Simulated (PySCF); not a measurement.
# C₆H₉NO: a tour of settings

Which settings matter for C₆H₉NO (`CCOC/C=C\C#N`)?

Programs: PySCF 2.14.0, with density-fitted response routines of our own. Each step states its level of theory. These are calculated values for one molecule, in the gas phase or a continuum, unless marked as measured. Atoms count from 0, in the outputs and in this text.

## 1. The starting structure

17 atoms, charge 0, multiplicity 1; geometry from: GFN2-xTB.

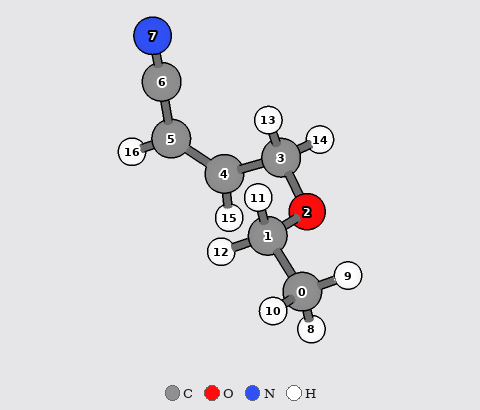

As it starts; carbon grey, oxygen red, nitrogen blue, hydrogen white, atoms numbered; sticks join atoms by distance.

## 2. Shielding tensors: PBE0/pcSseg-1

What the job is given:

```
{"job": {"kind": "nmr", "xc": "PBE0", "basis": "pcSseg-1"}, "charge": 0, "multiplicity": 1}
C      2.781417    -0.272534    -0.250601
C      1.332815    -0.348338     0.200615
O      0.811912     0.965622     0.253109
C     -0.512817     1.024787     0.718845
C     -1.502254     0.485428    -0.270562
C     -2.545631    -0.282257     0.042393
C     -2.825447    -0.702025     1.358151
N     -3.062898    -1.065583     2.419915
H      2.838933     0.186840    -1.233395
H      3.353301     0.332350     0.447232
H      3.209052    -1.270053    -0.294826
H      1.262967    -0.813164     1.196842
H      0.744914    -0.962618    -0.499409
H     -0.614385     0.505591     1.684698
H     -0.714553     2.092022     0.872961
H     -1.319725     0.765815    -1.299279
H     -3.244599    -0.629853    -0.707138
```

Method: GIAO PBE0/pcSseg-1 NMR shielding, non-relativistic, gas phase.

The run is started by

```sh
OMP_NUM_THREADS=1 python probes_run.py task.json out
```

One launch serves the whole session: the jobs run in the order shown.

Log:

```text
coarse grid: 14248 points
cycle   1  E = -363.3594585177  dE =  1.033e+00  |g| = 6.515e-01  |ddm| = 3.660e+00
cycle   2  E = -363.1779067287  dE =  1.816e-01  |g| = 1.148e+00  |ddm| = 1.652e+00
cycle   3  E = -363.4405966101  dE = -2.627e-01  |g| = 2.071e-01  |ddm| = 1.129e+00
cycle   4  E = -363.4489531532  dE = -8.357e-03  |g| = 7.894e-02  |ddm| = 1.801e-01
cycle   5  E = -363.4501344305  dE = -1.181e-03  |g| = 2.106e-02  |ddm| = 6.957e-02
cycle   6  E = -363.4502260510  dE = -9.162e-05  |g| = 3.618e-03  |ddm| = 1.829e-02
cycle   7  E = -363.4502287912  dE = -2.740e-06  |g| = 9.092e-04  |ddm| = 3.111e-03
final grid: 137800 points
cycle   8  E = -363.5084740107  dE = -3.648e-05  |g| = 1.128e-02  |ddm| = 3.127e-02
cycle   9  E = -363.5084543732  dE =  1.964e-05  |g| = 1.556e-02  |ddm| = 1.750e-02
cycle  10  E = -363.5084991337  dE = -4.476e-05  |g| = 1.633e-03  |ddm| = 1.086e-02
cycle  11  E = -363.5084996954  dE = -5.618e-07  |g| = 2.647e-04  |ddm| = 1.572e-03
cycle  12  E = -363.5084996991  dE = -3.677e-09  |g| = 2.404e-04  |ddm| = 3.475e-04
cycle  13  E = -363.5084997108  dE = -1.169e-08  |g| = 4.666e-05  |ddm| = 1.838e-04
cycle  14  E = -363.5084997113  dE = -4.752e-10  |g| = 1.309e-05  |ddm| = 4.224e-05
converged SCF energy = -363.5084997113

GIAO shielding tensors (ppm)
atom      isotropic    diamagn.    paramagn.     s11        s22        s33       span
  0 C      168.953     246.893     -77.940    153.719    167.044    186.096     32.377
  1 C      116.653     249.020    -132.367     82.894    103.289    163.776     80.882
  2 O      281.799     398.169    -116.370    263.126    267.949    314.321     51.195
  3 C      112.150     245.978    -133.828     87.555     96.473    152.420     64.865
  4 C       19.118     257.447    -238.329   -109.047     15.739    150.661    259.708
  5 C       79.207     254.365    -175.159    -27.223    103.891    160.952    188.175
  6 C       66.888     260.269    -193.381    -47.259    -46.225    294.148    341.407
  7 N      -62.912     340.086    -402.997   -213.912   -187.024    212.201    426.113
  8 H       30.309      29.868       0.441     26.294     28.669     35.963      9.668
  9 H       30.196      28.871       1.325     26.320     28.307     35.962      9.643
 10 H       30.674      28.480       2.194     26.677     27.892     37.452     10.775
 11 H       28.294      33.026      -4.732     24.187     28.543     32.153      7.966
 12 H       28.043      34.141      -6.099     23.092     29.651     31.385      8.293
 13 H       26.976      33.240      -6.264     22.477     26.492     31.958      9.481
 14 H       26.952      29.308      -2.357     22.375     26.821     31.659      9.284
 15 H       24.716      32.664      -7.948     20.923     25.129     28.096      7.173
 16 H       26.190      27.808      -1.618     22.952     26.255     29.364      6.411
```

Wall time 48 s (1 thread of Arm Neoverse N1, shared host); peak memory 0.82 GiB.

The references, computed at this level on geometries of the same kind, shield at (ppm): ¹H TMS 31.72, ¹³C TMS 186.9, ¹⁵N NH3 267.7, ¹⁷O H2O 336.1. Their shielding less the atom's gives the shift. The references are single molecules in the gas phase, so shifts against H2O, NH3, PH3, H3PO4 or CFCl3 are not on the usual liquid scales and can be off by tens of ppm. Atoms listed in one row are averaged.

| atoms | environment | σ (ppm) | δ (ppm) | δ scaled to CDCl3 |
| --- | --- | --- | --- | --- |
| C4 | alkene CH | 19.1 | 167.8 | 161.9 |
| C6 | nitrile carbon | 66.9 | 120.0 | 115.2 |
| C5 | alkene CH | 79.2 | 107.7 | 103.2 |
| C3 | allylic sp3 CH2 bonded to O | 112.1 | 74.8 | 71.1 |
| C1 | sp3 CH2 bonded to O | 116.7 | 70.3 | 66.7 |
| C0 | methyl carbon | 169.0 | 18.0 | 15.6 |
| H15 | hydrogen on an alkene CH | 24.72 | 7.00 | 6.71 |
| H16 | hydrogen on an alkene CH | 26.19 | 5.53 | 5.32 |
| H13, H14 | hydrogen on an allylic sp3 CH2 bonded to O | 26.96 | 4.75 | 4.59 |
| H11, H12 | hydrogen on an sp3 CH2 bonded to O | 28.17 | 3.55 | 3.45 |
| H8, H9, H10 | hydrogen on a methyl carbon | 30.39 | 1.32 | 1.35 |
| O2 | ether oxygen | 281.8 | 54.3 | – |
| N7 | nitrile nitrogen | -62.9 | 330.6 | – |

The scaled column applies a straight-line fit of computed shieldings to shifts measured in CDCl3 (root-mean-square error 0.16 ppm for H, 1.9 ppm for C).

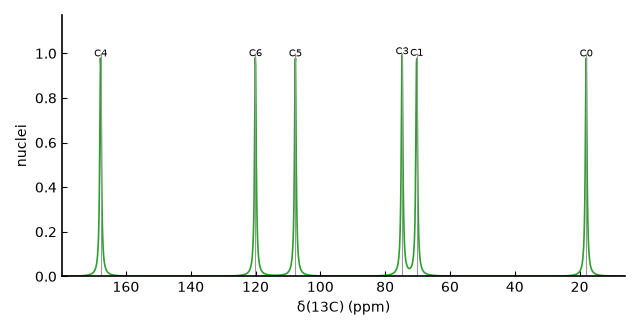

¹³C lines at the computed shifts, without couplings. Lines are broadened to a width of 0.60 ppm (Lorentzian).

The run also stored atomic charges by several schemes (e):

| atoms | Mulliken | IAO | Hirshfeld | ESP fit |
| --- | --- | --- | --- | --- |
| C0 | -0.27 | -0.42 | -0.12 | -0.49 |
| C1 | 0.00 | -0.04 | 0.00 | 0.39 |
| O2 | -0.52 | -0.40 | -0.14 | -0.41 |
| C3 | 0.12 | -0.06 | 0.01 | -0.07 |
| C4 | -0.19 | -0.10 | 0.00 | -0.01 |
| C5 | -0.09 | -0.21 | -0.03 | -0.52 |
| C6 | 0.07 | 0.13 | 0.08 | 0.54 |
| N7 | -0.24 | -0.24 | -0.22 | -0.50 |

Mulliken charges:

C0 -0.27; C1 0.00; O2 -0.52; C3 0.12; C4 -0.19; C5 -0.09; C6 0.07; N7 -0.24; H8 0.12; H9 0.12; H10 0.12; H11 0.10; H12 0.10; H13 0.13; H14 0.15; H15 0.13; H16 0.15

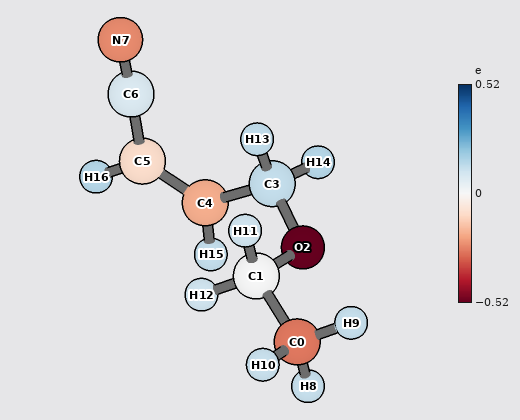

Mulliken charges, as colours on the atoms.

Mayer bond orders: C0–C1 1.07, C1–O2 0.90, O2–C3 0.94, C3–C4 1.04, C4–C5 1.82, C5–C6 1.05, C6–N7 2.99.

Orbitals, density, ELF and potential are computed afterwards from the orbital file.

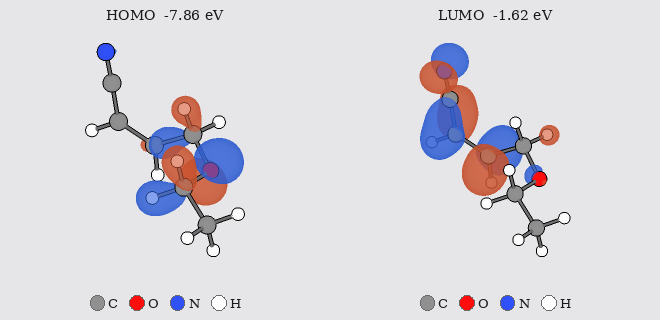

Frontier orbitals at PBE0/pcSseg-1; each surface holds 70 % of the orbital's density, blue and red mark the sign.

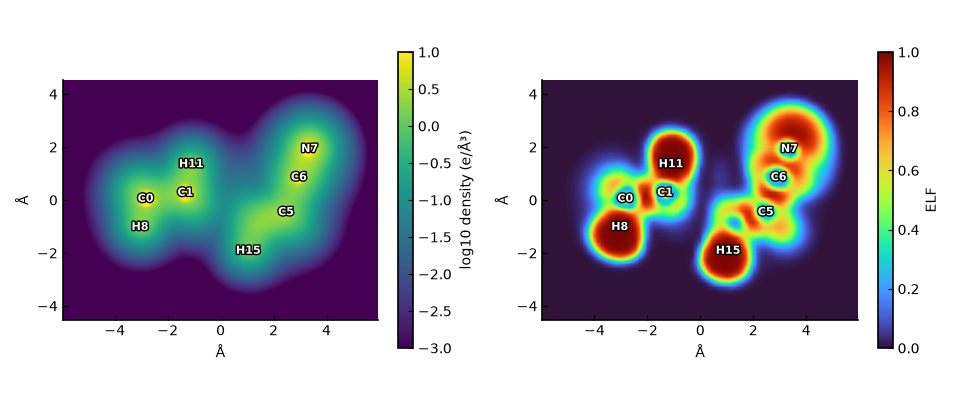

Density (left) and ELF (right) in a plane through or near 8 of the atoms.

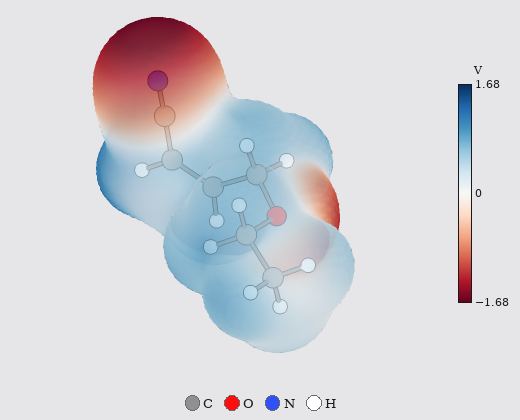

The potential that a unit positive charge feels on the 0.002 e/bohr³ surface, from -1.68 V near N7 to 1.36 V near H16.

## 3. Excited states and response: PBE0/def2-SVPD

Same as in step 2 but for these lines:

```diff
@@ -1,2 +1,2 @@
-{"job": {"kind": "nmr", "xc": "PBE0", "basis": "pcSseg-1"}, "charge": 0, "multiplicity": 1}
+{"job": {"kind": "uv", "xc": "PBE0", "basis": "def2-SVPD", "nstates": 6, "ntriplets": 2}, "charge": 0, "multiplicity": 1}
 C      2.781417    -0.272534    -0.250601
```

With the program's defaults for keys left out, this is: TDDFT PBE0/def2-SVPD, vertical, gas phase, core orbitals frozen in the response.

Log:

```text
coarse grid: 14248 points
cycle   1  E = -363.1589057565  dE =  9.641e-01  |g| = 6.200e-01  |ddm| = 6.213e+00
cycle   2  E = -362.9753565934  dE =  1.835e-01  |g| = 1.125e+00  |ddm| = 2.411e+00
cycle   3  E = -363.2368708381  dE = -2.615e-01  |g| = 1.889e-01  |ddm| = 1.764e+00
cycle   4  E = -363.2438694894  dE = -6.999e-03  |g| = 7.743e-02  |ddm| = 3.039e-01
cycle   5  E = -363.2450414164  dE = -1.172e-03  |g| = 2.154e-02  |ddm| = 1.136e-01
cycle   6  E = -363.2451425345  dE = -1.011e-04  |g| = 3.444e-03  |ddm| = 3.613e-02
cycle   7  E = -363.2451450847  dE = -2.550e-06  |g| = 8.601e-04  |ddm| = 6.614e-03
final grid: 137800 points
cycle   8  E = -363.3021279118  dE = -4.060e-05  |g| = 1.012e-02  |ddm| = 1.606e-01
cycle   9  E = -363.3021114580  dE =  1.645e-05  |g| = 1.397e-02  |ddm| = 3.215e-02
cycle  10  E = -363.3021495891  dE = -3.813e-05  |g| = 1.622e-03  |ddm| = 1.671e-02
cycle  11  E = -363.3021501702  dE = -5.810e-07  |g| = 3.086e-04  |ddm| = 2.318e-03
cycle  12  E = -363.3021501790  dE = -8.894e-09  |g| = 2.476e-04  |ddm| = 8.676e-04
cycle  13  E = -363.3021501919  dE = -1.283e-08  |g| = 4.321e-05  |ddm| = 3.311e-04
cycle  14  E = -363.3021501923  dE = -4.463e-10  |g| = 1.040e-05  |ddm| = 8.818e-05
converged SCF energy = -363.3021501923

Static polarisability (au): isotropic 82.226, principal 66.365 74.414 105.900

Singlet excitations
state   eV       nm        f      main configurations
  1   5.0123    247.4   0.00165   H->L 0.98
  2   6.1372    202.0   0.30710   H-1->L 0.85
  3   6.4257    193.0   0.01973   H-3->L 0.89
  4   6.6623    186.1   0.03408   H-2->L 0.94
  5   6.9937    177.3   0.00900   H-1->L+1 0.77
  6   7.3210    169.4   0.00527   H-4->L 0.56, H-5->L 0.37

Triplet excitations (Tamm-Dancoff, eV): 3.6731 4.8379
```

It took 74 s on 1 thread of Arm Neoverse N1, shared host; peak memory 0.93 GiB.

Frontier orbitals and where they lie:

| orbital | eV | atoms |
| --- | --- | --- |
| HOMO−3 | -9.84 | N7 44 %, C6 34 %, C5 7 % |
| HOMO−2 | -9.47 | O2 48 %, C1 15 %, C3 9 % |
| HOMO−1 | -8.26 | C4 25 %, C5 25 %, N7 20 % |
| HOMO | -7.93 | O2 57 %, C1 11 %, C3 7 % |
| LUMO | -1.67 | C4 32 %, C5 23 %, N7 15 % |
| LUMO+1 | 0.38 | C5 18 %, N7 17 %, C6 16 % |
| LUMO+2 | 0.83 | C0 18 %, C1 15 %, H11 9 % |

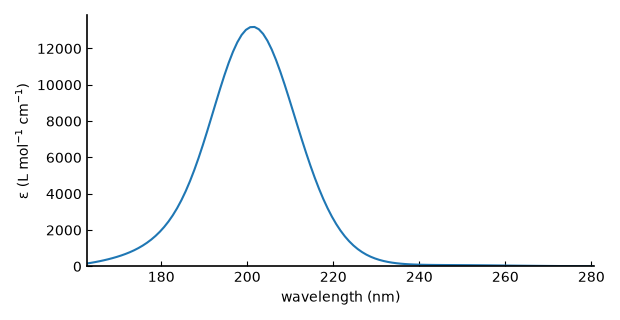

Absorption spectrum: each of the 6 states is a Gaussian band of 0.4 eV half-width at 1/e. Beyond the last state computed it falls off for lack of states.

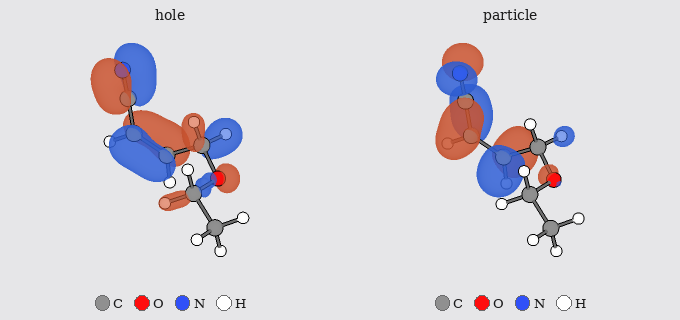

Leading natural transition orbitals of singlet state 2: the electron leaves the hole (left) for the particle orbital (right).

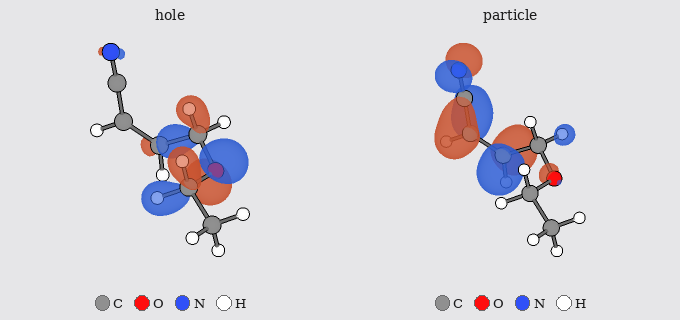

Leading natural transition orbitals of singlet state 1: the electron leaves the hole (left) for the particle orbital (right).

Ground-state properties from the same run:

| property | computed |
| --- | --- |
| dipole moment (D) | 3.35 |
| polarisability (Å³) | 12.18 |
| HOMO–LUMO gap (eV) | 6.26 |
| −ε(HOMO) (eV) | 7.93 |

## 4. Ultraviolet spectrum: HSE06/def2-SVPD

Same as in step 3 but for these lines:

```diff
@@ -1,2 +1,2 @@
-{"job": {"kind": "uv", "xc": "PBE0", "basis": "def2-SVPD", "nstates": 6, "ntriplets": 2}, "charge": 0, "multiplicity": 1}
+{"job": {"kind": "uv", "xc": "HSE06", "basis": "def2-SVPD", "nstates": 6, "ntriplets": 5, "tda": false, "scf": {"aux": "def2-qzvpp-jkfit"}}, "charge": 0, "multiplicity": 1}
 C      2.781417    -0.272534    -0.250601
```

Method: TDDFT HSE06/def2-SVPD, vertical, gas phase, core orbitals frozen in the response.

Log:

```text
final grid: 137800 points
cycle   1  E = -363.2453477606  dE =  9.293e-01  |g| = 6.258e-01  |ddm| = 6.324e+00
cycle   2  E = -363.0285380997  dE =  2.168e-01  |g| = 1.186e+00  |ddm| = 2.522e+00
cycle   3  E = -363.3212599395  dE = -2.927e-01  |g| = 2.242e-01  |ddm| = 1.913e+00
cycle   4  E = -363.3315317176  dE = -1.027e-02  |g| = 8.642e-02  |ddm| = 3.635e-01
cycle   5  E = -363.3329936991  dE = -1.462e-03  |g| = 2.696e-02  |ddm| = 1.320e-01
cycle   6  E = -363.3331549679  dE = -1.613e-04  |g| = 4.170e-03  |ddm| = 4.388e-02
cycle   7  E = -363.3331586016  dE = -3.634e-06  |g| = 1.377e-03  |ddm| = 8.180e-03
cycle   8  E = -363.3331590319  dE = -4.303e-07  |g| = 4.847e-04  |ddm| = 3.012e-03
cycle   9  E = -363.3331590932  dE = -6.128e-08  |g| = 1.353e-04  |ddm| = 1.164e-03
cycle  10  E = -363.3331590981  dE = -4.872e-09  |g| = 3.560e-05  |ddm| = 2.917e-04
cycle  11  E = -363.3331590983  dE = -2.939e-10  |g| = 7.586e-06  |ddm| = 6.962e-05
converged SCF energy = -363.3331590983

Static polarisability (au): isotropic 82.481, principal 66.567 74.644 106.231

Singlet excitations
state   eV       nm        f      main configurations
  1   4.9513    250.4   0.00150   H->L 0.98
  2   6.1134    202.8   0.29892   H-1->L 0.84
  3   6.3978    193.8   0.02073   H-3->L 0.90
  4   6.5908    188.1   0.03869   H-2->L 0.94
  5   6.9688    177.9   0.00964   H-1->L+1 0.79
  6   7.2520    171.0   0.00759   H->L+1 0.84

Triplet excitations (Tamm-Dancoff, eV): 3.6619 4.7809 5.9714 6.2567 6.4448
```

Run time: 99 s. Hardware: 1 thread of Arm Neoverse N1, shared host; peak memory 1.1 GiB.

In short: HOMO -7.53 eV, LUMO -2.05 eV; lowest singlet 4.95 eV.

## 5. Excited states and response: CAM-B3LYP/cc-pVDZ

Same as in step 4 but for these lines:

```diff
@@ -1,2 +1,2 @@
-{"job": {"kind": "uv", "xc": "HSE06", "basis": "def2-SVPD", "nstates": 6, "ntriplets": 5, "tda": false, "scf": {"aux": "def2-qzvpp-jkfit"}}, "charge": 0, "multiplicity": 1}
+{"job": {"kind": "uv", "xc": "CAM-B3LYP", "basis": "cc-pVDZ", "nstates": 25, "ntriplets": 2, "tda": false}, "charge": 0, "multiplicity": 1}
 C      2.781417    -0.272534    -0.250601
```

With the program's defaults for keys left out, this is: TDDFT CAM-B3LYP/cc-pVDZ, vertical, gas phase, core orbitals frozen in the response.

Log:

```text
coarse grid: 14248 points
cycle   1  E = -363.6653490827  dE =  1.278e+00  |g| = 7.138e-01  |ddm| = 7.586e+00
cycle   2  E = -363.5401124411  dE =  1.252e-01  |g| = 1.085e+00  |ddm| = 2.365e+00
cycle   3  E = -363.7761397222  dE = -2.360e-01  |g| = 1.218e-01  |ddm| = 1.433e+00
cycle   4  E = -363.7783937144  dE = -2.254e-03  |g| = 7.346e-02  |ddm| = 2.320e-01
cycle   5  E = -363.7794624864  dE = -1.069e-03  |g| = 1.244e-02  |ddm| = 1.033e-01
cycle   6  E = -363.7794973455  dE = -3.486e-05  |g| = 2.958e-03  |ddm| = 2.383e-02
cycle   7  E = -363.7794996226  dE = -2.277e-06  |g| = 5.662e-04  |ddm| = 5.958e-03
final grid: 137800 points
cycle   8  E = -363.8049487945  dE = -2.073e-05  |g| = 3.516e-03  |ddm| = 3.564e-02
cycle   9  E = -363.8049497013  dE = -9.068e-07  |g| = 3.163e-03  |ddm| = 1.240e-02
cycle  10  E = -363.8049520520  dE = -2.351e-06  |g| = 7.380e-04  |ddm| = 5.625e-03
cycle  11  E = -363.8049521562  dE = -1.042e-07  |g| = 2.447e-04  |ddm| = 1.181e-03
cycle  12  E = -363.8049521674  dE = -1.118e-08  |g| = 8.601e-05  |ddm| = 4.074e-04
cycle  13  E = -363.8049521690  dE = -1.558e-09  |g| = 1.854e-05  |ddm| = 1.319e-04
cycle  14  E = -363.8049521690  dE = -7.424e-11  |g| = 4.403e-06  |ddm| = 3.421e-05
converged SCF energy = -363.8049521690

Static polarisability (au): isotropic 71.095, principal 54.547 64.959 93.778

Singlet excitations
state   eV       nm        f      main configurations
  1   5.6558    219.2   0.00408   H->L 0.92
  2   6.3595    195.0   0.33489   H-1->L 0.89
  3   6.7081    184.8   0.01061   H-3->L 0.83
  4   7.2165    171.8   0.00378   H-1->L+1 0.77
  5   7.3643    168.4   0.00915   H-2->L 0.90
  6   7.9081    156.8   0.01035   H-4->L 0.41, H-5->L 0.39, H-9->L 0.09
  7   8.2880    149.6   0.13226   H-5->L 0.23, H-7->L 0.16, H-6->L 0.13
  8   8.4751    146.3   0.01700   H->L+1 0.42, H->L+2 0.33
  9   8.5632    144.8   0.01116   H-9->L 0.33, H-6->L 0.21, H-5->L 0.14
 10   8.6597    143.2   0.02091   H->L+2 0.39, H->L+1 0.30, H->L+3 0.11
 11   8.9024    139.3   0.00426   H-1->L+4 0.44, H-1->L+1 0.12, H-1->L+3 0.12
 12   9.1072    136.1   0.03505   H-6->L 0.33, H-7->L 0.32
 13   9.1355    135.7   0.04020   H->L+3 0.62
 14   9.4360    131.4   0.02713   H-1->L+2 0.31, H-1->L+3 0.30
 15   9.5083    130.4   0.00669   H-9->L 0.31, H-4->L 0.29
 16   9.5969    129.2   0.05175   H->L+4 0.30, H->L+5 0.20, H-5->L+1 0.12
 17   9.6694    128.2   0.01823   H-5->L+1 0.17, H-1->L+5 0.13, H-1->L+7 0.11
 18   9.7146    127.6   0.00785   H-5->L+1 0.27, H->L+5 0.16
 19   9.8816    125.5   0.00652   H-8->L 0.23, H-10->L 0.12
 20   9.9415    124.7   0.01091   H-2->L+1 0.18, H-1->L+4 0.10, H-6->L+1 0.09
 21   9.9867    124.1   0.02739   H-1->L+2 0.17, H-8->L 0.15, H->L+6 0.13
 22  10.0103    123.9   0.00863   H->L+7 0.19, H->L+6 0.15, H->L+10 0.13
 23  10.1351    122.3   0.03173   H->L+6 0.21, H-2->L+2 0.12, H->L+4 0.11
 24  10.1744    121.9   0.05433   H-2->L+2 0.18, H->L+6 0.13, H-1->L+4 0.12
 25  10.2413    121.1   0.02305   H-1->L+5 0.34, H-1->L+3 0.12, H-2->L+1 0.10

Triplet excitations (Tamm-Dancoff, eV): 3.7523 5.4453
```

It took 77 s on 1 thread of Arm Neoverse N1, shared host; peak memory 0.88 GiB.

Key values: HOMO -9.06 eV, LUMO -0.18 eV; lowest singlet 5.66 eV.

[end of part 1 of 2]
